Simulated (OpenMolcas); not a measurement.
## SnSe (SMILES [Se][Sn]): the dipole moment, rung by rung

SnSe has 2 atoms, charge 0, and is taken as a singlet. SMILES: `[Se][Sn]`. Geometry: relaxed at PBE0-D4/def2-TZVP.

```xyz
2

Se    0.0000    0.0000    0.0065
Sn    0.0000    0.0000    2.3318
```

Quantity: the dipole moment, in D. The values are calculated.

```json
{"level": "HF/def2-TZVP (core potential)", "kind": "Hartree–Fock", "program": "OpenMolcas", "value (D)": "3.89", "CPU time": "13 s"}
{"level": "SVWN5/def2-TZVP (core potential)", "kind": "LDA", "program": "OpenMolcas", "value (D)": "2.75", "CPU time": "18 s"}
{"level": "PBE/def2-TZVP (core potential)", "kind": "GGA", "program": "OpenMolcas", "value (D)": "2.79", "CPU time": "22 s"}
{"level": "revPBE/def2-TZVP (core potential)", "kind": "GGA", "program": "OpenMolcas", "value (D)": "2.81", "CPU time": "21 s"}
{"level": "TPSS/def2-TZVP (core potential)", "kind": "meta-GGA", "program": "OpenMolcas", "value (D)": "2.88", "CPU time": "27 s"}
{"level": "r2SCAN/def2-TZVP (core potential)", "kind": "meta-GGA", "program": "OpenMolcas", "value (D)": "2.94", "CPU time": "31 s"}
{"level": "B3LYP/def2-TZVP (core potential)", "kind": "global hybrid", "program": "OpenMolcas", "value (D)": "3.06", "CPU time": "24 s"}
{"level": "BHLYP/def2-TZVP (core potential)", "kind": "global hybrid", "program": "OpenMolcas", "value (D)": "3.43", "CPU time": "20 s"}
```

The values span 2.75 to 3.89 D. CPU times are rough (shared hosts): they show what a rung costs within a factor of a few.

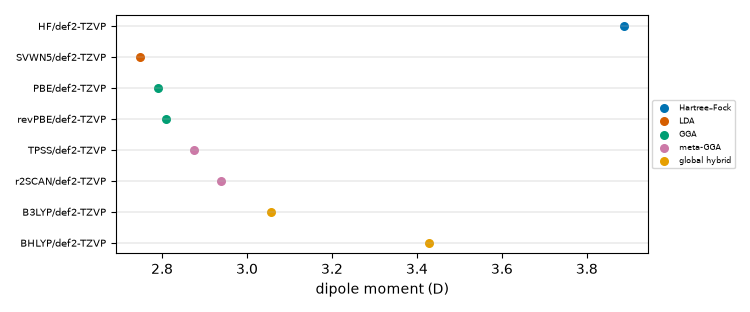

The values of the table, level by level.

Hardware for the timed runs behind this: one thread of Arm Neoverse V1. The machines were shared with other jobs.
